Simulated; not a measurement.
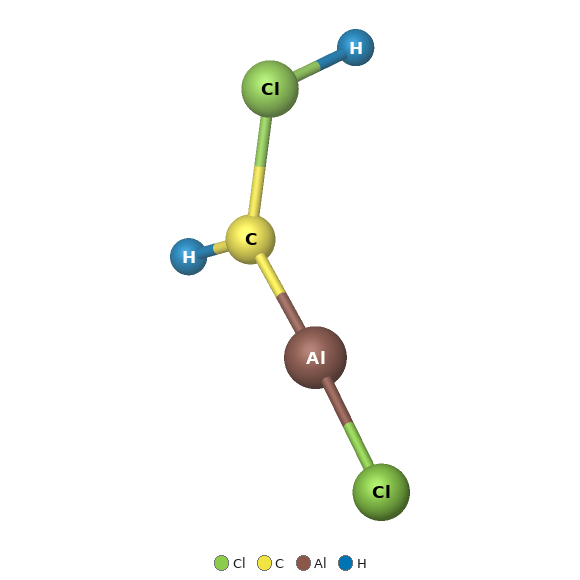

The structure as it stands in the input.

Input file:

```yaml
crystal:
  periodic: [false, false, false]
  atoms:
    - {symbol: Cl, position_ang: [-1.306512, 0.269215, -2.020654]}
    - {symbol: C, position_ang: [-1.031765, 0.353238, -0.315923]}
    - {symbol: Al, position_ang: [0.125433, -0.710646, 0.622039]}
    - {symbol: Cl, position_ang: [1.454798, -1.830749, 1.697568]}
    - {symbol: H, position_ang: [-1.597337, 1.179208, 0.146134]}
    - {symbol: H, position_ang: [-2.439052, -0.447779, -2.261780]}
basis:
  gaussian: {orbitals: def2-TZVP}
total_charge: 1
hamiltonian: {xc: pbe0, dispersion: d4}
relax: {f_tol: 0.005, max_steps: 200}
```

It was started with:

```sh
dft run in.yaml --threads 2 --pin off --events-out ev --progress --plain --max-ram 4352MiB
```

What the program printed (its end):

```
mean field -32691.45372510 eV, -1201.3887653343 hartree, gradient 1.2e-5 eV, S^2 0.000000; 1 other end points of the search recorded, 0 dependent functions left out
the calculation of the forces begins
reference -32691.45375448 eV, -1201.3887664141 hartree; 27, 27 occupied and 127, 127 virtual orbitals, 1083 factors
Total energy: -32691.56978272 eV, -1201.3930303730 hartree
Atom 0 at    -1.291177     0.251571    -1.995453 Å, force     0.000774    -0.000186    -0.001338 eV/Å
Atom 1 at    -1.051785     0.342059    -0.308223 Å, force    -0.001220     0.001684     0.002470 eV/Å
Atom 2 at     0.113958    -0.692613     0.609857 Å, force     0.000679    -0.000864    -0.000390 eV/Å
Atom 3 at     1.422797    -1.819818     1.652318 Å, force     0.000124    -0.000191    -0.000041 eV/Å
Atom 4 at    -1.593991     1.173201     0.124266 Å, force    -0.000039     0.000022    -0.000694 eV/Å
Atom 5 at    -2.394237    -0.441914    -2.215381 Å, force    -0.000317    -0.000465    -0.000006 eV/Å
Dipole moment:    -0.525394     0.104023    -0.401340 e Å
```

Cost: the PBE0-D4/def2-TZVP run behind this (6 atoms in its input) took 30 s of wall time on 2 threads of Arm Neoverse V1. The host was shared with other jobs. The program was a development build.
